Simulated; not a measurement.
## Zn/BN/Cu under bias

Aim: the current through Zn/BN/Cu at finite bias, with the potential solved under that bias. The lower electrode is Zn hcp(0001), the upper one Cu fcc(111); the barrier is BN zinc blende(111) (whole bilayers). In the first transport cell, after relaxation, the nearest pair of electrode and barrier is Zn–N at 2.60 Å, at a slant, too long for a bond, at the lower face and Cu–B at 2.48 Å, at a slant, at the upper one. A gap without bonds adds to the barrier. All share a net of side 2.66 Å, which strains the lower electrode by +0.0 %, the upper one by +3.6 % and the barrier by +3.6 %, against typed lattice constants near PBE's. The first steps treat the bulk electrodes alone.

Main program and level: unnamed code; PBE DFT, plane waves, PAW files, in the first sound run; inputs show where later runs differ.

### Step 1. Set-up

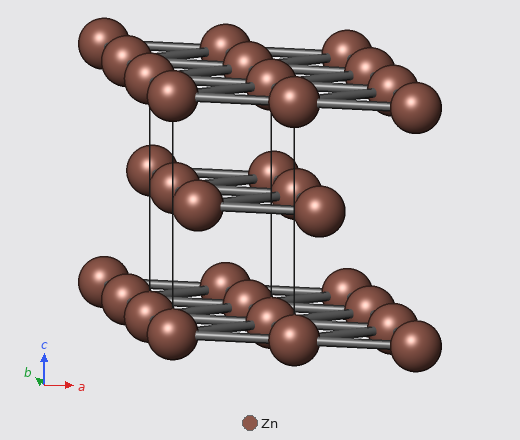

The starting structure, seen slightly off an axis (zinc brown). 2×3×1 cells are drawn. Some periodic images of atoms are drawn too.

### Step 2. Layer spacing of the electrode, 2 atoms, electrode Zn hcp(0001)

The electrode is held to the junction's net and relaxed along the normal; its spacing is used for the ideal lead layers.

Contents of input.yaml:

```yaml
crystal:
  lattice:
    - [2.66, 0.0, 0.0]
    - [-1.33, 2.3036275741, 0.0]
    - [0.0, 0.0, 4.95]
  atoms:
    - { symbol: Zn, position: [0.0, 0.0, 0.0] }
    - { symbol: Zn, position: [0.3333333333, 0.6666666667, 0.5] }
kpoints:
  mp_grid: { grid: [18, 18, 6] }
scf:
  occupations: { method: fermi_dirac, width: 0.1 }
  max_iter: 150
hamiltonian:
  xc: pbe
relax:
  f_tol: 0.01
  max_steps: 40
  cell: { fix: [a, b, angles] }
```

On the command line:

```sh
dft run input.yaml --threads 4 --pin off --max-ram 16384MiB --backend cpu --events-out ev --progress --plain --runs-dir out
```

Numbers of over 12 decimals in the logs are rounded to 6 here.

Log:

```text
Engine: dft, aarch64-unknown-linux-gnu
Pseudopotentials: kind: paw
Pseudopotential: Zn, paw, valence charge 12, recommended cutoff 420 eV (normal), Zn.paw
Functional definition: PBE
  parameter kappa = 0.804
  parameter beta = 0.066725
  exchange = pbe_x(kappa = kappa, mu = beta*pi^2/3)
  correlation = pbe_c(beta = beta)
Crystal: 2 atoms, lattice volume = 30.332 Å³
Basis set: ecut = 420 eV, 611 PW (Γ), exchange–correlation on 36×36×72 points (8 copies of the dense FFT grid, shifted against one another)
Bands: 16, of which v1, the nominal top of the filled ones, is band 12 counted from 1 (11 counted from 0)
Symmetry: 24 space group operations
Space group: P63/mmc (ITA 194), of the structure as read, at distance tolerance 3.1e-5 Å
k-points: 148 of 1944
Non-local potential: Zn, projectors of the file, l = 0: 2, l = 1: 2, l = 2: 3, l = 3: 1
PAW form: soft (Blöchl's): semilocal exchange-correlation on the pseudo side does not see the compensation charge
PAW one-centre angular grid: Zn, 590 points (default); XC on 64 Gauss nodes
Initial density: superposition of atomic densities (neutral atoms: chi_scale 0, normalization atom), corrected by the library's trained network
Initial wavefunctions: pseudopotential atomic-orbital guess
Functional: x = pbe(κ = 0.804, μ = 0.219515), c = pbe(β = 0.066725)
SCF iter   1: F=—  HF=-6638.063219 eV  |F-HF|=—  |Δ(HF+E_count)|=         —  Δρ=1.18e-3  dr2=2.74e-4  ethr=1.77e-3  ⟨swp⟩=5.0  Hψ=11716  notcnv=0
preconditioner: auto → none  [metal: Δε(μ)=0.087 eV  Ē_g=13.110 eV  σ=0.100 eV  W_gap=0.21  n_scr=4 (ndim 8)  ℏωp=33.0 eV  f_vac=0.000  D(μ)=0.47/eV (n_scr^D=2)  sad-step TF]
SCF iter   2: F=—  HF=-6638.063379 eV  |F-HF|=—  |Δ(HF+E_count)|=   1.60e-4  Δρ=7.62e-4  dr2=1.27e-4  ethr=1.14e-6  ⟨swp⟩=2.3  Hψ=5413  notcnv=0
SCF iter   3: F=—  HF=-6638.063384 eV  |F-HF|=—  |Δ(HF+E_count)|=   5.47e-6  Δρ=4.53e-4  dr2=3.41e-5  ethr=5.31e-7  ⟨swp⟩=2.0  Hψ=4147  notcnv=0
SCF iter   4: F=—  HF=-6638.063378 eV  |F-HF|=—  |Δ(HF+E_count)|=   5.67e-6  Δρ=1.38e-4  dr2=3.40e-6  ethr=1.42e-7  ⟨swp⟩=2.1  Hψ=4062  notcnv=0
iter 5 did not close the SCF: its close was put off for the readings that it lacked (scf_convergence_deferred on its scf_iter line)
SCF iter   5: F=-6638.063377 eV  HF=-6638.063377 eV  |F-HF|=8.59e-9  |Δ(HF+E_count)|=   1.10e-6  Δρ=1.42e-5  dr2=2.23e-8  ethr=1.41e-8  ⟨swp⟩=2.0  Hψ=3896  notcnv=0
SCF iter   6: F=-6638.063377 eV  HF=-6638.063377 eV  |F-HF|=4.03e-8  |Δ(HF+E_count)|=   2.70e-8  Δρ=1.49e-5  dr2=3.59e-8  ethr=9.30e-11  ⟨swp⟩=2.7  Hψ=9511  notcnv=0
SCF 1 converged in 6 iterations: F = -6638.063377 eV  dr2 = 3.59e-8
  greatest PAW one-centre occupation: 0.981 electrons in one spin orbital (limit 2), on the Zn atom at site 1 (counted from 0), in its partial waves of l = 2
relax step   1: F+E_penalty+E_count = -6638.06337735 eV  Δ(F+E_penalty+E_count) = +0.000e0 eV  max|allowed force component| = 2.868e-16 eV/Å  Δτ_max = 0.0000 Å  P = -0.062 GPa  Ω = 30.332 Å³  fix = [a, b, alpha, beta, gamma]  reactions: a -0.860, b -0.860 GPa  (6 SCF iters, dr2 threshold 1.00e-7 eV, accepted)
Crystal: 2 atoms, lattice volume = 30.648 Å³
Basis set: ecut = 420 eV, 623 PW (Γ), exchange–correlation on 36×36×72 points (8 copies of the dense FFT grid, shifted against one another)
Initial density: handed on by an earlier stage of this run
Initial wavefunctions: those handed on with the density
iter 1 solved again at ethr=8.99e-7 eV; its pass at ethr=3.10e-3 eV (dr2=2.16e-4 eV) is discarded
SCF iter   1: F=—  HF=-6638.065606 eV  |F-HF|=—  |Δ(HF+E_count)|=         —  Δρ=8.61e-4  dr2=1.99e-4  ethr=8.99e-7  ⟨swp⟩=2.2  Hψ=16079  notcnv=0
preconditioner: auto → none  [metal: Δε(μ)=0.045 eV  Ē_g=13.064 eV  σ=0.100 eV  W_gap=0.11  n_scr=4 (ndim 8)  ℏωp=32.9 eV  f_vac=0.000  D(μ)=0.47/eV (n_scr^D=2)]
SCF iter   2: F=—  HF=-6638.065560 eV  |F-HF|=—  |Δ(HF+E_count)|=   4.59e-5  Δρ=4.34e-4  dr2=2.72e-5  ethr=8.27e-7  ⟨swp⟩=2.0  Hψ=3925  notcnv=0
SCF iter   3: F=—  HF=-6638.065544 eV  |F-HF|=—  |Δ(HF+E_count)|=   1.64e-5  Δρ=1.50e-4  dr2=7.32e-6  ethr=1.13e-7  ⟨swp⟩=2.0  Hψ=4044  notcnv=0
SCF iter   4: F=—  HF=-6638.065542 eV  |F-HF|=—  |Δ(HF+E_count)|=   1.51e-6  Δρ=3.58e-5  dr2=3.27e-7  ethr=3.05e-8  ⟨swp⟩=2.1  Hψ=4092  notcnv=0
SCF iter   5: F=-6638.065542 eV  HF=-6638.065542 eV  |F-HF|=1.36e-9  |Δ(HF+E_count)|=   4.99e-8  Δρ=4.64e-6  dr2=5.92e-9  ethr=8.33e-10  ⟨swp⟩=4.2  Hψ=8401  notcnv=0
SCF 2 converged in 5 iterations: F = -6638.065542 eV  dr2 = 5.92e-9
relax step   2: F+E_penalty+E_count = -6638.06554210 eV  Δ(F+E_penalty+E_count) = -2.165e-3 eV  max|allowed force component| = 2.405e-16 eV/Å  Δτ_max = 0.0000 Å  P = -0.628 GPa  Ω = 30.648 Å³  energy of the carried Pulay correction = -2.288e-4 eV  fix = [a, b, alpha, beta, gamma]  reactions: a -1.387, b -1.387 GPa  (5 SCF iters, dr2 threshold 2.00e-7 eV, accepted)
Crystal: 2 atoms, lattice volume = 31.083 Å³
iter 1 solved again at ethr=1.76e-6 eV; its pass at ethr=3.10e-3 eV (dr2=4.22e-4 eV) is discarded
SCF iter   1: F=—  HF=-6638.066503 eV  |F-HF|=—  |Δ(HF+E_count)|=         —  Δρ=1.15e-3  dr2=3.75e-4  ethr=1.76e-6  ⟨swp⟩=2.2  Hψ=16191  notcnv=0
preconditioner: auto → none  [metal: Δε(μ)=0.020 eV  Ē_g=12.993 eV  σ=0.100 eV  W_gap=0.05  n_scr=4 (ndim 8)  ℏωp=32.6 eV  f_vac=0.000  D(μ)=0.46/eV (n_scr^D=2)]
SCF iter   2: F=—  HF=-6638.066419 eV  |F-HF|=—  |Δ(HF+E_count)|=   8.38e-5  Δρ=5.95e-4  dr2=5.21e-5  ethr=1.56e-6  ⟨swp⟩=2.0  Hψ=3927  notcnv=0
SCF iter   3: F=—  HF=-6638.066387 eV  |F-HF|=—  |Δ(HF+E_count)|=   3.18e-5  Δρ=2.01e-4  dr2=1.40e-5  ethr=2.17e-7  ⟨swp⟩=2.0  Hψ=4042  notcnv=0
SCF iter   4: F=—  HF=-6638.066384 eV  |F-HF|=—  |Δ(HF+E_count)|=   2.97e-6  Δρ=5.03e-5  dr2=7.17e-7  ethr=5.83e-8  ⟨swp⟩=2.1  Hψ=4086  notcnv=0
SCF iter   5: F=-6638.066384 eV  HF=-6638.066384 eV  |F-HF|=2.29e-9  |Δ(HF+E_count)|=   6.38e-8  Δρ=6.97e-6  dr2=1.40e-8  ethr=8.33e-10  ⟨swp⟩=4.4  Hψ=8551  notcnv=0
SCF 3 converged in 5 iterations: F = -6638.066384 eV  dr2 = 1.40e-8
  greatest PAW one-centre occupation: 0.982 electrons in one spin orbital (limit 2), on the Zn atom at site 1 (counted from 0), in its partial waves of l = 2
relax step   3: F+E_penalty+E_count = -6638.06638408 eV  Δ(F+E_penalty+E_count) = -8.420e-4 eV  max|allowed force component| = 1.388e-17 eV/Å  Δτ_max = 0.0000 Å  P = -1.315 GPa  Ω = 31.083 Å³  energy of the carried Pulay correction = -5.406e-4 eV  fix = [a, b, alpha, beta, gamma]  reactions: a -1.949, b -1.949 GPa  (5 SCF iters, dr2 threshold 2.00e-7 eV, accepted)
Initial wavefunctions: pseudopotential atomic-orbital guess (no wavefunctions were taken with the density)
iter 1 solved again at ethr=1.67e-7 eV; its pass at ethr=3.10e-3 eV (dr2=4.02e-5 eV) is discarded
SCF iter   1: F=—  HF=-6638.066775 eV  |F-HF|=—  |Δ(HF+E_count)|=         —  Δρ=3.47e-4  dr2=9.50e-7  ethr=1.67e-7  ⟨swp⟩=3.1  Hψ=18635  notcnv=0
preconditioner: auto → none  [metal: Δε(μ)=0.021 eV  Ē_g=12.977 eV  σ=0.100 eV  W_gap=0.05  n_scr=4 (ndim 8)  ℏωp=32.6 eV  f_vac=0.000  D(μ)=0.46/eV (n_scr^D=2)]
SCF iter   2: F=—  HF=-6638.066890 eV  |F-HF|=—  |Δ(HF+E_count)|=   1.15e-4  Δρ=1.82e-4  dr2=7.25e-7  ethr=3.96e-9  ⟨swp⟩=2.0  Hψ=3990  notcnv=0
SCF iter   3: F=—  HF=-6638.066923 eV  |F-HF|=—  |Δ(HF+E_count)|=   3.35e-5  Δρ=6.35e-5  dr2=1.59e-7  ethr=3.02e-9  ⟨swp⟩=2.0  Hψ=4004  notcnv=0
SCF iter   4: F=—  HF=-6638.066927 eV  |F-HF|=—  |Δ(HF+E_count)|=   3.91e-6  Δρ=9.97e-6  dr2=1.11e-9  ethr=6.62e-10  ⟨swp⟩=2.0  Hψ=4011  notcnv=0
SCF iter   5: F=-6638.066927 eV  HF=-6638.066927 eV  |F-HF|=1.82e-12  |Δ(HF+E_count)|=   1.22e-7  Δρ=2.29e-7  dr2=9.76e-12  ethr=1.00e-12  ⟨swp⟩=5.0  Hψ=13447  notcnv=0
SCF 4 converged in 5 iterations: F = -6638.066927 eV  dr2 = 9.76e-12
relax step   4: F+E_penalty+E_count = -6638.06692746 eV  Δ(F+E_penalty+E_count) = -5.434e-4 eV  max|allowed force component| = 4.626e-17 eV/Å  Δτ_max = 0.0000 Å  P = -1.313 GPa  Ω = 31.083 Å³  fix = [a, b, alpha, beta, gamma]  reactions: a -1.948, b -1.948 GPa  stress off target by 4.26e-2 GPa on what of the cell is left free  SCF on the basis re-selected at this cell (its energy is not comparable with the rows above)  (5 SCF iters)
basis re-selected at this cell: Δ(F+E_penalty+E_count) = -5.434e-4 eV, ΔP = +0.002 GPa vs the last step (what re-selecting the basis moved, of the pressure what is left beyond the Pulay correction that the steps carried, after the strain that the cell walked since its last selection, with what the two solves' SCF thresholds leave and, on support functions, any second-order correction that the steps lacked; it is no m [...]
SCF converged after 5 iterations
Free energy (F): -6638.066927 eV
Harris-Foulkes:  -6638.066927 eV  (|F-HF|=1.82e-12)
Internal energy: -6638.052137 eV  (E = F + TS)
E sigma→0 (E₀):  -6638.059532 eV
Entropy (-TS):   -0.014790 eV (-7.395 meV/atom)
Fermi energy:    10.695131 eV
--- Per-component energies (eV) ---
  E_band       = 90.718664
  E_kinetic    = 261.613336
  E_local      = -3107.720650  (includes V_loc(G=0)·N_el)
  E_nonlocal   = 1221.099518
  E_hartree    = 1302.134606
  E_xc         = -275.204950
  E_vxc        = -104.929515  (∫ρ·V_xc dr)
  E_paw        = -3649.664258  (= ΣΔE_a)
  E_vpaw       = -783.612742  (= ΣTr[D̂ρ^β])
  E_aug_tail   = -0.000691  (compensation charges beyond the density's cutoff)
  E_ewald      = -2390.309048
  E_smearing   = -0.014790  (= −TS)
  E_closure    = -0.000000  (closes the sum)
  Σ components = -6638.066927   (vs F -6638.066927, Δ=0.00e0)
--- Forces (eV/Å), atoms counted from 1 ---
  atom   1  Zn    -0.00000000    -0.00000000     0.00000000
  atom   2  Zn    -0.00000000     0.00000000     0.00000000
  max |Σ_I F_I| component: 3.70e-17 eV/Å
--- Stress (GPa, compression-positive) ---
       -1.948164      -0.000000       0.000000
        0.000000      -1.948164       0.000000
        0.000000       0.000000      -0.042605
  P = ⅓ Tr σ = -1.3130 GPa (-13.130 kbar)
--- Relaxed structure (3 steps of the walk, 3 accepted, 1 SCFs on fresh bases) ---
  F+E_penalty+E_count = -6638.06692746 eV   max|allowed force component| = 4.626e-17 eV/Å   (the final SCF, on the basis selected at the relaxed cell)
  cell:  # Å, volume = 31.0830 Å³
    - [2.660000, 0, 0.0]
    - [-1.330000, 2.303628, 0.0]
    - [0.0, 0.0, 5.072581]
  atoms:
    - { symbol: Zn, position: [9.251858539620039e-18, -5.088522196306338e-17, 0.0] }
    - { symbol: Zn, position: [0.333333, 0.666667, 0.5] }
```

Run time: 4 s. Hardware: 4 threads of Arm Neoverse V1, shared host; peak memory 0.37 GiB.

Step by step:

```
step  energy less that of the first step (eV)  largest force component (eV/Å)  pressure (GPa)  volume (Å³)
   1                                   0.0000                          0.0000           -0.06        30.33
   2                                  -0.0022                          0.0000           -0.63        30.65
   3                                  -0.0030                          0.0000           -1.32        31.08
  4*                                  -0.0035                          0.0000           -1.31        31.08
```

Relaxation steps marked * repeat the geometry before them on a plane-wave basis chosen anew for their cell, so energy and pressure can jump there.

Forces are held to the 24 operations that the run works with; a distortion that breaks them can't arise in this run.

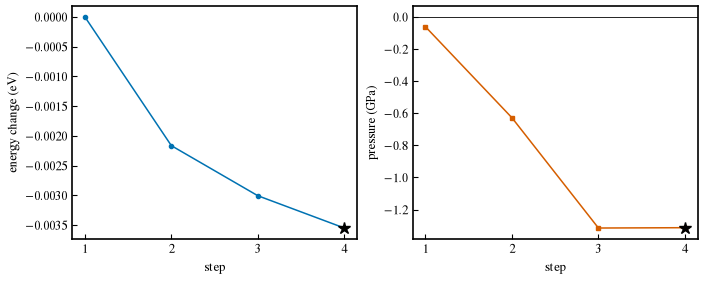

Energy and pressure along the relaxation. Stars mark steps on a basis chosen anew.

```
conventional cell, symmetrised  before  after  change
                         a (Å)   2.660  2.660  +0.0 %
                         b (Å)   2.660  2.660  +0.0 %
                         c (Å)   4.950  5.073  +2.5 %
              volume (Å³/atom)   15.17  15.54  +2.5 %
```

The relaxed structure:

```
Zn
1.0
     2.66000    0.00000    0.00000
    -1.33000    2.30363    0.00000
     0.00000    0.00000    5.07258
Zn
2
Cartesian
  0.0000 0.0000 0.0000
  0.0000 1.5358 2.5363
```

Numbers from this step:

* free energy: -6638.0669 eV
* Fermi energy: 10.70 eV
* pressure: -1.313 GPa

### Step 3. Layer spacing of the electrode, 3 atoms, electrode Cu fcc(111)

System of this step: Cu. Symmetry: R-3m, No. 166, trigonal system. Conventional cell: a = 2.660 Å, b = 2.660 Å, c = 6.128 Å, α = 90.00°, β = 90.00°, γ = 120.00°. Cu has 12 Cu at 2.56 to 2.66 Å nearest.

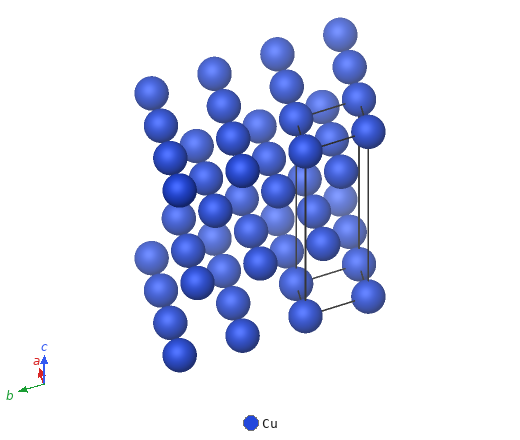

The cell of this step (copper blue). 3×3×1 cells are drawn. Some periodic images of atoms are drawn too.

The electrode is held to the junction's net and relaxed along the normal; its spacing is used for the ideal lead layers.

input.yaml, the sections that differ from step 2:

```yaml
crystal:
  lattice:
    - [2.66, 0.0, 0.0]
    - [-1.33, 2.3036275741, 0.0]
    - [0.0, 0.0, 6.1275356324]
  atoms:
    - { symbol: Cu, position: [0.0, 0.0, 0.0] }
    - { symbol: Cu, position: [0.3333333333, 0.6666666667, 0.3333333333] }
    - { symbol: Cu, position: [0.6666666667, 0.3333333333, 0.6666666667] }
kpoints:
  mp_grid: { grid: [18, 18, 5] }
# scf, hamiltonian, relax: as in step 2
```

Log:

```text
[...]
Crystal: 3 atoms, lattice volume = 37.547 Å³
Basis set: ecut = 420 eV, 747 PW (Γ), exchange–correlation on 36×36×90 points (8 copies of the dense FFT grid, shifted against one another)
Bands: 35, of which v1, the nominal top of the filled ones, is band 29 counted from 1 (28 counted from 0)
Symmetry: 36 space group operations
[...]
k-points: 165 of 1620
[...]
SCF iter   1: F=—  HF=-19875.470413 eV  |F-HF|=—  |Δ(HF+E_count)|=         —  Δρ=7.31e-4  dr2=4.80e-5  ethr=1.77e-3  ⟨swp⟩=5.0  Hψ=18827  notcnv=0  defer=58
[...]
SCF iter   6: F=-19875.470784 eV  HF=-19875.470784 eV  |F-HF|=3.31e-10  |Δ(HF+E_count)|=  5.82e-11  Δρ=1.74e-6  dr2=8.53e-10  ethr=5.82e-11  ⟨swp⟩=2.3  Hψ=17618  notcnv=0
SCF 1 converged in 6 iterations: F = -19875.470784 eV  dr2 = 8.53e-10
[...]
relax step   1: F+E_penalty+E_count = -19875.47078352 eV  Δ(F+E_penalty+E_count) = +0.000e0 eV  max|allowed force component| = 5.161e-27 eV/Å  Δτ_max = 0.0000 Å  P = -5.230 GPa  Ω = 37.547 Å³  fix = [a, b, alpha, beta, gamma]  reactions: a -7.782, b -7.782 GPa  (6 SCF iters, dr2 threshold 1.00e-7 eV, accepted)
Crystal: 3 atoms, lattice volume = 37.539 Å³
[...]
SCF iter   6: F=-19875.470796 eV  HF=-19875.470796 eV  |F-HF|=7.28e-12  |Δ(HF+E_count)|=  1.82e-11  Δρ=1.21e-7  dr2=3.60e-12  ethr=1.00e-12  ⟨swp⟩=1.9  Hψ=13124  notcnv=0
SCF 2 converged in 6 iterations: F = -19875.470796 eV  dr2 = 3.60e-12
relax step   2: F+E_penalty+E_count = -19875.47079557 eV  Δ(F+E_penalty+E_count) = -1.205e-5 eV  max|allowed force component| = 1.282e-27 eV/Å  Δτ_max = 0.0000 Å  P = -5.201 GPa  Ω = 37.539 Å³  energy of the carried Pulay correction = +6.565e-6 eV  fix = [a, b, alpha, beta, gamma]  reactions: a -7.765, b -7.765 GPa  (6 SCF iters, dr2 threshold 4.00e-8 eV, accepted)
Crystal: 3 atoms, lattice volume = 37.527 Å³
[...]
SCF iter   6: F=-19875.470807 eV  HF=-19875.470807 eV  |F-HF|=7.28e-12  |Δ(HF+E_count)|=  4.73e-11  Δρ=1.84e-7  dr2=8.93e-12  ethr=1.00e-12  ⟨swp⟩=2.0  Hψ=14837  notcnv=0
SCF 3 converged in 6 iterations: F = -19875.470807 eV  dr2 = 8.93e-12
relax step   3: F+E_penalty+E_count = -19875.47080724 eV  Δ(F+E_penalty+E_count) = -1.167e-5 eV  max|allowed force component| = 7.892e-29 eV/Å  Δτ_max = 0.0000 Å  P = -5.160 GPa  Ω = 37.527 Å³  energy of the carried Pulay correction = +1.552e-5 eV  fix = [a, b, alpha, beta, gamma]  reactions: a -7.740, b -7.740 GPa  (6 SCF iters, dr2 threshold 1.33e-8 eV, accepted)
[...]
SCF iter   8: F=-19875.470790 eV  HF=-19875.470790 eV  |F-HF|=3.64e-12  |Δ(HF+E_count)|=  3.64e-12  Δρ=3.94e-10  dr2=2.90e-17  ethr=1.00e-12  ⟨swp⟩=1.7  Hψ=13693  notcnv=0
SCF 4 converged in 8 iterations: F = -19875.470790 eV  dr2 = 2.90e-17
relax step   4: F+E_penalty+E_count = -19875.47079024 eV  Δ(F+E_penalty+E_count) = +1.701e-5 eV  max|allowed force component| = 4.314e-29 eV/Å  Δτ_max = 0.0000 Å  P = -5.159 GPa  Ω = 37.527 Å³  fix = [a, b, alpha, beta, gamma]  reactions: a -7.740, b -7.740 GPa  stress off target by 1.75e-3 GPa on what of the cell is left free  SCF on the basis re-selected at this cell (its energy is not comparable with the rows above)  (8 SCF iters)
basis re-selected at this cell: Δ(F+E_penalty+E_count) = +1.701e-5 eV, ΔP = +0.001 GPa vs the last step (what re-selecting the basis moved, of the pressure what is left beyond the Pulay correction that the steps carried, after the strain that the cell walked since its last selection, with what the two solves' SCF thresholds leave and, on support functions, any second-order correction that the steps lacked; it is no m [...]
SCF converged after 8 iterations
Free energy (F): -19875.470790 eV
[...]
Internal energy: -19875.441785 eV  (E = F + TS)
E sigma→0 (E₀):  -19875.456288 eV
Entropy (-TS):   -0.029005 eV (-9.668 meV/atom)
Fermi energy:    15.601186 eV
[...]
--- Stress (GPa, compression-positive) ---
       -7.739588      -0.000000      -0.000000
       -0.000000      -7.739588       0.000000
       -0.000000       0.000000       0.001747
  P = ⅓ Tr σ = -5.1591 GPa (-51.591 kbar)
--- Relaxed structure (3 steps of the walk, 3 accepted, 1 SCFs on fresh bases) ---
[...]
cell:  # Å, volume = 37.5266 Å³
    - [2.660000, 0, 0]
    - [-1.330000, 2.303628, 0]
    - [0, 0, 6.124139]
  atoms:
    - { symbol: Cu, position: [0, 0, 0] }
    - { symbol: Cu, position: [0.333333, 0.666667, 0.333333] }
    - { symbol: Cu, position: [0.666667, 0.333333, 0.666667] }
```

Elapsed: 10 s, on 4 threads; peak memory 0.46 GiB.

Little changed from the start: no atom moved by 0.005 Å and no cell edge by 0.1 %.

Numbers from this step:

| Item | Value |
| --- | --- |
| free energy | -19875.4708 eV |
| Fermi energy | 15.60 eV |
| pressure | -5.159 GPa |

[end of part 1 of 5]

[Logs are printed without paths, hosts, clocks, repeated set-up lines and the standing remarks that a program may print on its own settings, such as how far it seeks lower states.]

[Hosts, paths, dates, database ids (printed as entryN), source tags and the programs' standing remarks are cut or masked in the printed files.]
